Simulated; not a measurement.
# Barriers and T(E) in SiC/Be2C/ZrN

Wanted: barrier heights, local density of states and T(E) for SiC/Be2C/ZrN. The semiconductor is SiC zinc blende(111), undoped, with its far face capped by hydrogen, and the metal is ZrN rock salt(111), with Be2C fluorite(111) between them (whole trilayers). After relaxation the nearest pair at the metal is Zr–Be at 2.57 Å, at a slant. The common net has a side of 3.079 Å, which strains the semiconductor by -0.6 %, the layer between by +0.6 % and the metal by -5.3 %, against typed lattice constants near PBE's. The first steps treat the bulk crystals alone.

Main program and level: unnamed code; PBE DFT, plane waves, PAW files, in the first sound run; inputs show where later runs differ.

**1. Starting point**

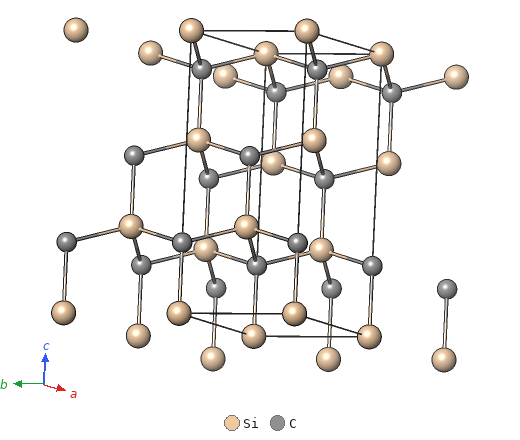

The cell as given, from a free direction (silicon light orange, carbon grey). 2×2×1 cells are drawn. Bonds to atoms that aren't drawn are left out. Some periodic images of atoms are drawn too.

Coordinates:

```cif
data_structure
_symmetry_space_group_name_H-M 'P 1'
_symmetry_Int_Tables_number 1
_cell_length_a 3.0790
_cell_length_b 3.0790
_cell_length_c 7.6175
_cell_angle_alpha 90.000
_cell_angle_beta 90.000
_cell_angle_gamma 120.000
_cell_volume 62.54
loop_
_atom_site_label
_atom_site_type_symbol
_atom_site_fract_x
_atom_site_fract_y
_atom_site_fract_z
_atom_site_occupancy
Si1 Si 0.00000 0.00000 0.00000 1
C2 C 0.00000 0.00000 0.25000 1
Si3 Si 0.33333 0.66667 0.33333 1
C4 C 0.33333 0.66667 0.58333 1
Si5 Si 0.66667 0.33333 0.66667 1
C6 C 0.66667 0.33333 0.91667 1
```

**2. The strained electrode, electrode SiC zinc blende(111)**

The electrode is held to the junction's net and relaxed along the normal; its spacing is used for the ideal lead layers.

Contents of input.yaml:

```yaml
crystal:
  lattice:
    - [3.079, 0.0, 0.0]
    - [-1.5395, 2.6664922183, 0.0]
    - [0.0, 0.0, 7.6174650705]
  atoms:
    - { symbol: Si, position: [0.0, 0.0, 0.0] }
    - { symbol: C, position: [0.0, 0.0, 0.25] }
    - { symbol: Si, position: [0.3333333333, 0.6666666667, 0.3333333333] }
    - { symbol: C, position: [0.3333333333, 0.6666666667, 0.5833333333] }
    - { symbol: Si, position: [0.6666666667, 0.3333333333, 0.6666666667] }
    - { symbol: C, position: [0.6666666667, 0.3333333333, 0.9166666667] }
kpoints:
  mp_grid: { grid: [12, 12, 4] }
scf:
  occupations: { method: fermi_dirac, width: 0.1 }
  max_iter: 150
hamiltonian:
  xc: pbe
relax:
  f_tol: 0.01
  max_steps: 40
  cell: { fix: [a, b, angles] }
```

Launch:

```sh
dft run input.yaml --threads 4 --pin off --max-ram 16384MiB --backend cpu --events-out ev --progress --plain --runs-dir out
```

Numbers of over 12 decimals in the logs are rounded to 6 here.

What it wrote:

```text
Engine: dft, aarch64-unknown-linux-gnu
Pseudopotentials: kind: paw
Pseudopotential: Si, paw, valence charge 4, recommended cutoff 420 eV (normal), Si.paw
Pseudopotential: C, paw, valence charge 4, recommended cutoff 420 eV (normal), C.paw
Functional definition: PBE
  parameter kappa = 0.804
  parameter beta = 0.066725
  exchange = pbe_x(kappa = kappa, mu = beta*pi^2/3)
  correlation = pbe_c(beta = beta)
Crystal: 6 atoms, lattice volume = 62.540 Å³
Basis set: ecut = 420 eV, 1225 PW (Γ), exchange–correlation on 48×48×108 points (8 copies of the dense FFT grid, shifted against one another)
Bands: 18, of which v1, the nominal top of the filled ones, is band 12 counted from 1 (11 counted from 0)
Symmetry: 18 space group operations
Space group: R3m (ITA 160), of the structure as read, at distance tolerance 4.0e-5 Å
k-points: 69 of 576 (time reversal used)
Non-local potential: Si, projectors of the file, l = 0: 2, l = 1: 2, l = 2: 2
Non-local potential: C, projectors of the file, l = 0: 2, l = 1: 2, l = 2: 1
PAW form: soft (Blöchl's): semilocal exchange-correlation on the pseudo side does not see the compensation charge
PAW one-centre angular grid: Si, 110 points (default); XC on 64 Gauss nodes
PAW one-centre angular grid: C, 110 points (default); XC on 64 Gauss nodes
Initial density: superposition of atomic densities (neutral atoms: chi_scale 0, normalization atom), corrected by the library's trained network
Initial wavefunctions: pseudopotential atomic-orbital guess
Functional: x = pbe(κ = 0.804, μ = 0.219515), c = pbe(β = 0.066725)
SCF iter   1: F=—  HF=-2661.471325 eV  |F-HF|=—  |Δ(HF+E_count)|=         —  Δρ=2.32e-3  dr2=3.49e-3  ethr=1.77e-3  ⟨swp⟩=5.8  Hψ=7169  notcnv=0
preconditioner: auto → none  [insulator: Δε(μ)=1.321 eV  Ē_g=11.908 eV  σ=0.100 eV  W_gap=1.00  n_scr=4 (ndim 8)  ℏωp=23.0 eV  f_vac=0.000  D(μ)=0.00/eV (n_scr^D=0)  ε∞_Penn≈4.7]
SCF iter   2: F=—  HF=-2661.471323 eV  |F-HF|=—  |Δ(HF+E_count)|=   2.11e-6  Δρ=5.53e-4  dr2=5.58e-5  ethr=1.46e-5  ⟨swp⟩=2.3  Hψ=2587  notcnv=0
SCF iter   3: F=—  HF=-2661.471497 eV  |F-HF|=—  |Δ(HF+E_count)|=   1.74e-4  Δρ=2.57e-4  dr2=1.15e-5  ethr=2.32e-7  ⟨swp⟩=2.8  Hψ=1981  notcnv=0
iter 4 did not close the SCF: its close was put off for the readings that it lacked (scf_convergence_deferred on its scf_iter line)
SCF iter   4: F=-2661.471543 eV  HF=-2661.471543 eV  |F-HF|=1.82e-7  |Δ(HF+E_count)|=   4.57e-5  Δρ=1.35e-5  dr2=5.09e-8  ethr=4.78e-8  ⟨swp⟩=2.0  Hψ=1946  notcnv=0
iter 5 did not close the SCF: its close was put off for the readings that it lacked (scf_convergence_deferred on its scf_iter line)
SCF iter   5: F=-2661.471543 eV  HF=-2661.471543 eV  |F-HF|=6.53e-10  |Δ(HF+E_count)|=   2.04e-7  Δρ=1.62e-6  dr2=1.23e-9  ethr=2.12e-10  ⟨swp⟩=2.0  Hψ=1963  notcnv=0
SCF iter   6: F=-2661.471543 eV  HF=-2661.471543 eV  |F-HF|=6.50e-11  |Δ(HF+E_count)|=  8.29e-10  Δρ=3.61e-7  dr2=4.82e-11  ethr=5.12e-12  ⟨swp⟩=1.3  Hψ=3509  notcnv=0
SCF 1 converged in 6 iterations: F = -2661.471543 eV  dr2 = 4.82e-11
  greatest PAW one-centre occupation: 0.644 electrons in one spin orbital (limit 2), on the C atom at site 5 (counted from 0), in its partial waves of l = 0
relax step   1: F+E_penalty+E_count = -2661.47154317 eV  Δ(F+E_penalty+E_count) = +0.000e0 eV  max|allowed force component| = 8.663e-2 eV/Å  Δτ_max = 0.0000 Å  P = +1.642 GPa  Ω = 62.540 Å³  fix = [a, b, alpha, beta, gamma]  reactions: a +3.410, b +3.410 GPa  (6 SCF iters, dr2 threshold 1.00e-7 eV, accepted)
Crystal: 6 atoms, lattice volume = 62.415 Å³
Basis set: ecut = 420 eV, 1213 PW (Γ), exchange–correlation on 48×48×108 points (8 copies of the dense FFT grid, shifted against one another)
Initial density: handed on by an earlier stage of this run
Initial wavefunctions: those handed on with the density
iter 1 solved again at ethr=9.64e-7 eV; its pass at ethr=3.10e-3 eV (dr2=2.31e-4 eV) is discarded
SCF iter   1: F=—  HF=-2661.472854 eV  |F-HF|=—  |Δ(HF+E_count)|=         —  Δρ=6.03e-4  dr2=2.47e-4  ethr=9.64e-7  ⟨swp⟩=2.8  Hψ=6906  notcnv=0
preconditioner: auto → none  [insulator: Δε(μ)=1.353 eV  Ē_g=11.935 eV  σ=0.100 eV  W_gap=1.00  n_scr=4 (ndim 8)  ℏωp=23.0 eV  f_vac=0.000  D(μ)=0.00/eV (n_scr^D=0)  ε∞_Penn≈4.7]
SCF iter   2: F=—  HF=-2661.472803 eV  |F-HF|=—  |Δ(HF+E_count)|=   5.08e-5  Δρ=1.50e-4  dr2=1.07e-5  ethr=9.64e-7  ⟨swp⟩=2.1  Hψ=1893  notcnv=0
iter 3 did not close the SCF: its close was put off for the readings that it lacked (scf_convergence_deferred on its scf_iter line)
SCF iter   3: F=-2661.472800 eV  HF=-2661.472800 eV  |F-HF|=1.10e-9  |Δ(HF+E_count)|=   2.83e-6  Δρ=4.12e-5  dr2=5.52e-7  ethr=4.48e-8  ⟨swp⟩=2.4  Hψ=2095  notcnv=0
iter 4 did not close the SCF: its close was put off for the readings that it lacked (scf_convergence_deferred on its scf_iter line)
SCF iter   4: F=-2661.472801 eV  HF=-2661.472801 eV  |F-HF|=9.60e-9  |Δ(HF+E_count)|=   3.69e-8  Δρ=6.89e-6  dr2=1.20e-8  ethr=2.30e-9  ⟨swp⟩=2.0  Hψ=2070  notcnv=0
iter 5 did not close the SCF: its close was put off for the readings that it lacked (scf_convergence_deferred on its scf_iter line)
SCF iter   5: F=-2661.472801 eV  HF=-2661.472801 eV  |F-HF|=2.36e-10  |Δ(HF+E_count)|=   1.03e-8  Δρ=8.19e-7  dr2=2.25e-10  ethr=5.02e-11  ⟨swp⟩=2.8  Hψ=2188  notcnv=0
SCF iter   6: F=-2661.472801 eV  HF=-2661.472801 eV  |F-HF|=8.19e-12  |Δ(HF+E_count)|=  2.74e-10  Δρ=1.36e-7  dr2=5.05e-12  ethr=1.00e-12  ⟨swp⟩=1.0  Hψ=3549  notcnv=0
SCF 2 converged in 6 iterations: F = -2661.472801 eV  dr2 = 5.05e-12
relax step   2: F+E_penalty+E_count = -2661.47280054 eV  Δ(F+E_penalty+E_count) = -1.257e-3 eV  max|allowed force component| = 7.127e-2 eV/Å  Δτ_max = 0.0000 Å  P = +2.077 GPa  Ω = 62.415 Å³  energy of the carried Pulay correction = +2.234e-4 eV  fix = [a, b, alpha, beta, gamma]  reactions: a +3.497, b +3.497 GPa  (6 SCF iters, dr2 threshold 6.00e-7 eV, accepted)
Crystal: 6 atoms, lattice volume = 62.345 Å³
iter 1 solved again at ethr=5.69e-7 eV; its pass at ethr=3.10e-3 eV (dr2=1.37e-4 eV) is discarded
SCF iter   1: F=—  HF=-2661.473428 eV  |F-HF|=—  |Δ(HF+E_count)|=         —  Δρ=5.03e-4  dr2=1.54e-4  ethr=5.69e-7  ⟨swp⟩=2.7  Hψ=6771  notcnv=0
preconditioner: auto → none  [insulator: Δε(μ)=1.346 eV  Ē_g=11.943 eV  σ=0.100 eV  W_gap=1.00  n_scr=4 (ndim 8)  ℏωp=23.0 eV  f_vac=0.000  D(μ)=0.00/eV (n_scr^D=0)  ε∞_Penn≈4.7]
SCF iter   2: F=—  HF=-2661.473394 eV  |F-HF|=—  |Δ(HF+E_count)|=   3.47e-5  Δρ=1.41e-4  dr2=8.74e-6  ethr=5.69e-7  ⟨swp⟩=2.4  Hψ=1947  notcnv=0
iter 3 did not close the SCF: its close was put off for the readings that it lacked (scf_convergence_deferred on its scf_iter line)
SCF iter   3: F=-2661.473391 eV  HF=-2661.473391 eV  |F-HF|=1.05e-8  |Δ(HF+E_count)|=   2.85e-6  Δρ=3.14e-5  dr2=2.91e-7  ethr=3.64e-8  ⟨swp⟩=2.6  Hψ=2045  notcnv=0
iter 4 did not close the SCF: its close was put off for the readings that it lacked (scf_convergence_deferred on its scf_iter line)
SCF iter   4: F=-2661.473391 eV  HF=-2661.473391 eV  |F-HF|=2.39e-9  |Δ(HF+E_count)|=   8.58e-9  Δρ=6.52e-6  dr2=1.22e-8  ethr=1.21e-9  ⟨swp⟩=2.2  Hψ=2051  notcnv=0
iter 5 did not close the SCF: its close was put off for the readings that it lacked (scf_convergence_deferred on its scf_iter line)
SCF iter   5: F=-2661.473391 eV  HF=-2661.473391 eV  |F-HF|=1.24e-10  |Δ(HF+E_count)|=   3.76e-9  Δρ=6.39e-7  dr2=1.28e-10  ethr=5.07e-11  ⟨swp⟩=2.1  Hψ=2068  notcnv=0
SCF iter   6: F=-2661.473391 eV  HF=-2661.473391 eV  |F-HF|=4.55e-12  |Δ(HF+E_count)|=  1.41e-10  Δρ=1.15e-7  dr2=3.28e-12  ethr=1.00e-12  ⟨swp⟩=1.0  Hψ=3604  notcnv=0
SCF 3 converged in 6 iterations: F = -2661.473391 eV  dr2 = 3.28e-12
  greatest PAW one-centre occupation: 0.645 electrons in one spin orbital (limit 2), on the C atom at site 5 (counted from 0), in its partial waves of l = 0
relax step   3: F+E_penalty+E_count = -2661.47339099 eV  Δ(F+E_penalty+E_count) = -5.905e-4 eV  max|allowed force component| = 2.234e-2 eV/Å  Δτ_max = 0.0011 Å  P = +2.317 GPa  Ω = 62.345 Å³  energy of the carried Pulay correction = +3.485e-4 eV  fix = [a, b, alpha, beta, gamma]  reactions: a +3.468, b +3.468 GPa  (6 SCF iters, dr2 threshold 6.00e-7 eV, accepted)
[...]
relax step   4: F+E_penalty+E_count = -2661.47341563 eV  Δ(F+E_penalty+E_count) = -2.464e-5 eV  max|allowed force component| = 4.765e-6 eV/Å  Δτ_max = 0.0006 Å  P = +2.277 GPa  Ω = 62.356 Å³  energy of the carried Pulay correction = +3.301e-4 eV  fix = [a, b, alpha, beta, gamma]  reactions: a +3.414, b +3.414 GPa  (6 SCF iters, dr2 threshold 3.12e-8 eV, accepted)
Initial wavefunctions: pseudopotential atomic-orbital guess (no wavefunctions were taken with the density)
iter 1 solved again at ethr=7.81e-8 eV; its pass at ethr=3.10e-3 eV (dr2=1.87e-5 eV) is discarded
SCF iter   1: F=—  HF=-2661.473088 eV  |F-HF|=—  |Δ(HF+E_count)|=         —  Δρ=1.50e-5  dr2=2.16e-8  ethr=7.81e-8  ⟨swp⟩=3.0  Hψ=10488  notcnv=0
preconditioner: auto → none  [insulator: Δε(μ)=1.340 eV  Ē_g=11.940 eV  σ=0.100 eV  W_gap=1.00  n_scr=4 (ndim 8)  ℏωp=23.0 eV  f_vac=0.000  D(μ)=0.00/eV (n_scr^D=0)  ε∞_Penn≈4.7]
SCF iter   2: F=—  HF=-2661.473109 eV  |F-HF|=—  |Δ(HF+E_count)|=   2.10e-5  Δρ=7.83e-6  dr2=5.87e-9  ethr=9.00e-11  ⟨swp⟩=3.0  Hψ=2570  notcnv=0
SCF iter   3: F=—  HF=-2661.473109 eV  |F-HF|=—  |Δ(HF+E_count)|=   1.43e-8  Δρ=3.22e-6  dr2=8.62e-10  ethr=2.45e-11  ⟨swp⟩=2.1  Hψ=2067  notcnv=0
iter 4 did not close the SCF: its close was put off for the readings that it lacked (scf_convergence_deferred on its scf_iter line)
SCF iter   4: F=-2661.473109 eV  HF=-2661.473109 eV  |F-HF|=4.55e-12  |Δ(HF+E_count)|=   3.29e-9  Δρ=2.96e-7  dr2=3.22e-11  ethr=3.59e-12  ⟨swp⟩=2.0  Hψ=2033  notcnv=0
iter 5 did not close the SCF: its close was put off for the readings that it lacked (scf_convergence_deferred on its scf_iter line)
SCF iter   5: F=-2661.473109 eV  HF=-2661.473109 eV  |F-HF|=2.73e-12  |Δ(HF+E_count)|=  6.82e-12  Δρ=7.10e-8  dr2=1.85e-12  ethr=1.00e-12  ⟨swp⟩=1.0  Hψ=1242  notcnv=0
SCF iter   6: F=-2661.473109 eV  HF=-2661.473109 eV  |F-HF|=4.55e-13  |Δ(HF+E_count)|=  2.27e-12  Δρ=2.17e-8  dr2=1.72e-13  ethr=1.00e-12  ⟨swp⟩=2.0  Hψ=3588  notcnv=0
SCF 5 converged in 6 iterations: F = -2661.473109 eV  dr2 = 1.72e-13
relax step   5: F+E_penalty+E_count = -2661.47310927 eV  Δ(F+E_penalty+E_count) = +3.064e-4 eV  max|allowed force component| = 3.488e-5 eV/Å  Δτ_max = 0.0000 Å  P = +2.269 GPa  Ω = 62.356 Å³  fix = [a, b, alpha, beta, gamma]  reactions: a +3.410, b +3.410 GPa  stress off target by 1.29e-2 GPa on what of the cell is left free  SCF on the basis re-selected at this cell (its energy is not comparable with the rows above)  (6 SCF iters)
basis re-selected at this cell: Δ(F+E_penalty+E_count) = +3.064e-4 eV, ΔP = -0.008 GPa vs the last step (what re-selecting the basis moved, of the pressure what is left beyond the Pulay correction that the steps carried, after the strain that the cell walked since its last selection, with what the two solves' SCF thresholds leave and, on support functions, any second-order correction that the steps lacked; it is no m [...]
SCF converged after 6 iterations
Free energy (F): -2661.473109 eV
Harris-Foulkes:  -2661.473109 eV  (|F-HF|=4.55e-13)
Internal energy: -2661.473052 eV  (E = F + TS)
E sigma→0 (E₀):  -2661.473081 eV
Entropy (-TS):   -0.000057 eV (-0.010 meV/atom)
Fermi energy:    10.199211 eV
--- Per-component energies (eV) ---
  E_band       = 85.007474
  E_kinetic    = 406.435360
  E_local      = -314.044078  (includes V_loc(G=0)·N_el)
  E_nonlocal   = 155.379930
  E_hartree    = 96.303239
  E_xc         = -316.267673
  E_vxc        = -327.794499  (∫ρ·V_xc dr)
  E_paw        = -1836.210048  (= ΣΔE_a)
  E_vpaw       = -27.575757  (= ΣTr[D̂ρ^β])
  E_aug_tail   = 0.000036  (compensation charges beyond the density's cutoff)
  E_ewald      = -853.069818
  E_smearing   = -0.000057  (= −TS)
  E_closure    = 0.000000  (closes the sum)
  Σ components = -2661.473109   (vs F -2661.473109, Δ=0.00e0)
--- Forces (eV/Å), atoms counted from 1 ---
  atom   1  Si    -0.00000000     0.00000000     0.00003507
  atom   2  C      0.00000000    -0.00000000    -0.00003468
  atom   3  Si    -0.00000000     0.00000000     0.00003507
  atom   4  C      0.00000000    -0.00000000    -0.00003468
  atom   5  Si    -0.00000000     0.00000000     0.00003507
  atom   6  C      0.00000000    -0.00000000    -0.00003468
  max |Σ_I F_I| component: 1.16e-6 eV/Å
--- Stress (GPa, compression-positive) ---
        3.409590      -0.000000       0.000000
        0.000000       3.409590      -0.000000
       -0.000000      -0.000000      -0.012867
  P = ⅓ Tr σ = 2.2688 GPa (22.688 kbar)
--- Relaxed structure (4 steps of the walk, 4 accepted, 1 SCFs on fresh bases) ---
  F+E_penalty+E_count = -2661.47310927 eV   max|allowed force component| = 3.488e-5 eV/Å   (the final SCF, on the basis selected at the relaxed cell)
  cell:  # Å, volume = 62.3558 Å³
    - [3.079000, 0, 0]
    - [-1.539500, 2.666492, 0]
    - [0, 0, 7.594983]
  atoms:
    - { symbol: Si, position: [0, 0, 0.000223332] }
    - { symbol: C, position: [0, 0, 0.249777] }
    - { symbol: Si, position: [0.333333, 0.666667, 0.333557] }
    - { symbol: C, position: [0.333333, 0.666667, 0.583110] }
    - { symbol: Si, position: [0.666667, 0.333333, 0.666890] }
    - { symbol: C, position: [0.666667, 0.333333, 0.916443] }
```

Wall time 10 s (4 threads of Arm Neoverse V1, shared host); peak memory 0.43 GiB.

Step by step:

```
step  energy less that of the first step (eV)  largest force component (eV/Å)  pressure (GPa)  volume (Å³)
   1                                   0.0000                          0.0866            1.64        62.54
   2                                  -0.0013                          0.0713            2.08        62.42
   3                                  -0.0018                          0.0223            2.32        62.35
   4                                  -0.0019                          0.0000            2.28        62.36
  5*                                  -0.0016                          0.0000            2.27        62.36
```

Relaxation steps marked * repeat the geometry before them on a plane-wave basis chosen anew for their cell, so energy and pressure can jump there.

Forces are held to the 18 operations that the run works with; a distortion that breaks them can't arise in this run.

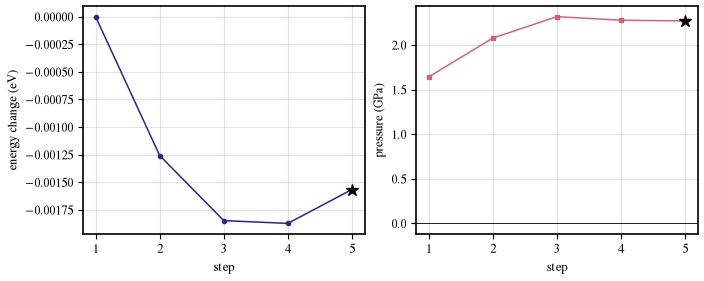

Energy and pressure along the relaxation. Stars mark steps on a basis chosen anew.

```
conventional cell, symmetrised  before  after  change
                         a (Å)   3.079  3.079  +0.0 %
                         b (Å)   3.079  3.079  +0.0 %
                         c (Å)   7.617  7.595  -0.3 %
              volume (Å³/atom)   10.42  10.39  -0.3 %
```

The relaxed structure:

```xyz
6
Lattice="3.0790 0.0000 0.0000 -1.5395 2.6665 0.0000 0.0000 0.0000 7.5950" Properties=species:S:1:pos:R:3 pbc="T T T"
Si    0.0000    0.0000    0.0017
C     0.0000    0.0000    1.8970
Si    0.0000    1.7777    2.5334
C     0.0000    1.7777    4.4287
Si    1.5395    0.8888    5.0650
C     1.5395    0.8888    6.9604
```

This step gave:

* free energy: -2661.4731 eV
* Fermi energy: 10.20 eV
* pressure: 2.269 GPa

The relaxation ends with a largest force component of 3.5e-5 eV/Å.

(Continued in part 2 of 6.)

[Logs are printed without paths, hosts, clocks, repeated set-up lines and the standing remarks that a program may print on its own settings, such as how far it seeks lower states.]

[Hosts, paths, dates, database ids (printed as entryN), source tags and the programs' standing remarks are cut or masked in the printed files.]
